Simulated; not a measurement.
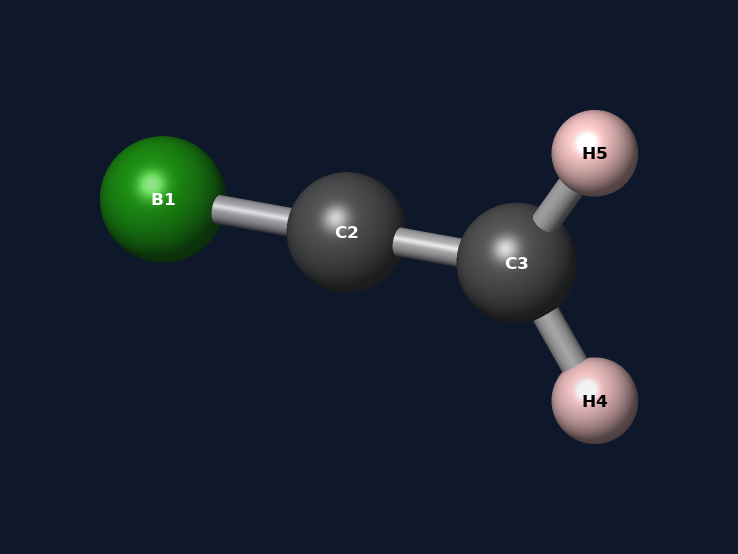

Numbered structure. The species has charge −1 and is a spin singlet. The computed structure is the end point of a PBE0-D4/def2-TZVPD optimisation. No frequency run is at hand to confirm it as a minimum.

Give these bond angles: B1–C2–C3, C2–C3–H4, H4–C3–H5.

| angle | degrees |
| --- | --- |
| B1–C2–C3 | 180.0 |
| C2–C3–H4 | 123.4 |
| H4–C3–H5 | 113.2 |

The PBE0-D4/def2-TZVPD run behind this (5 atoms in its input) took 10 s on 2 threads of Arm Neoverse V1. The host was shared, and the program was a development build.
